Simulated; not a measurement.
# Single-point calculation of AcAs

- system: AcAs (slab, 6 atoms in the cell)
- method: DFT, r2SCAN, plane waves, PAW

Figures and captions count atoms from 1; the log counts them from 0 in places.

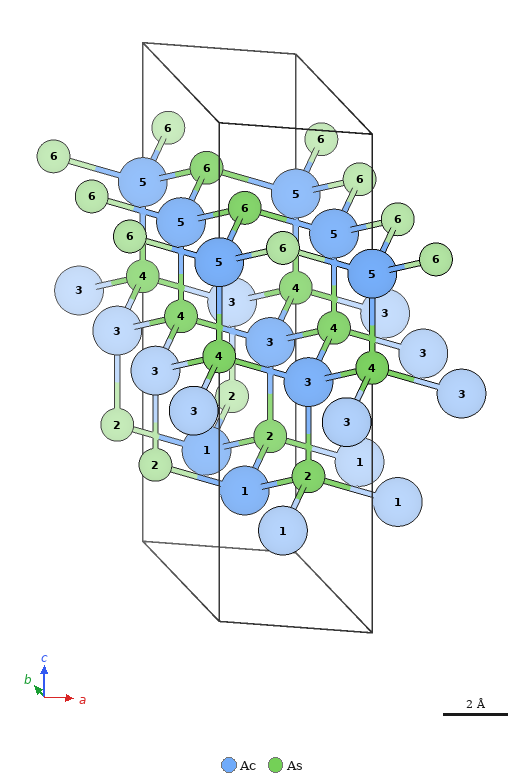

*The input geometry (ball-and-stick view of the 1 × 2 repeat of the cell, with the vacuum cut short, seen slightly off an axis; neighbours outside the cell are drawn fainter; atoms are numbered from 1 in the order of the input).*

Near neighbours in the crystal (not all of them lie inside the picture): Ac has 3 As at 3.05 Å; As has 4 Ac at 3.05 Å; Ac has 4 As at 3.05 Å; As has 3 Ac at 3.05 Å.

### What the run reported

```csv
quantity,value
outcome,refused by the program
hardware,"2 threads of Arm Neoverse V1, 24 GiB of memory available, shared host"
```

### What went wrong

This input holds a deliberate fault: a cutoff in the wrong unit (`basis.ecutwfc`). The program refused the input: “inconsistent input (basis.ecutwfc, kpoints): the smallest per-k basis holds n_pw = 0 plane waves (k-point 1, counted from 0 among those solved) but the deck needs at least 55 band(s) per channel, and no run solves more bands than the smallest per-k basis has plane waves …”

### The input
```yaml
crystal:
  lattice:
    - [4.986395793, 0.0, 0.0]
    - [-2.4931978965, 4.31834543, 0.0]
    - [0.0, 0.0, 24.1605940113]
  atoms:
    - { symbol: Ac, position: [0.3333333333, 0.6666666667, 0.3104228313] }
    - { symbol: As, position: [0.6666666667, 0.3333333333, 0.352551091] }
    - { symbol: Ac, position: [0.6666666667, 0.3333333333, 0.4789358701] }
    - { symbol: As, position: [0.0, 0.0, 0.5210641299] }
    - { symbol: Ac, position: [0.0, 0.0, 0.647448909] }
    - { symbol: As, position: [0.3333333333, 0.6666666667, 0.6895771687] }
basis:
  ecutwfc: "400 K"
  ecutrho_ratio: 5
kpoints:
  mp_grid: { grid: [6, 6, 1] }
hamiltonian:
  xc: r2scan
scf:
  occupations: { method: gaussian, width: 0.05 }
  max_iter: 75
output:
  forces: true
  eigenvalues: true
  stress: true
efield:
  axis: 3
  dipole_correction: true
  ramp_width: 0.04
```

Command:
```bash
dft run input.yaml --threads 2 --pin off --max-ram 4096MiB --backend cpu --events-out ev --progress --plain --runs-dir out
```

### What the program printed
```
Error: inconsistent input (basis.ecutwfc, kpoints): the smallest per-k basis holds n_pw = 0 plane waves (k-point 1, counted from 0 among those solved) but the deck needs at least 55 band(s) per channel, and no run solves more bands than the smallest per-k basis has plane waves; raise basis.ecutwfc until the smallest per-k basis, which caps the automatic band count, holds at least 55 plane waves
```

Time and hardware: the run behind this (6 atoms in its input) lasted 0.11 s of wall time on 2 threads of Arm Neoverse V1. The machine was shared, so the time is rough. The program was a development build.
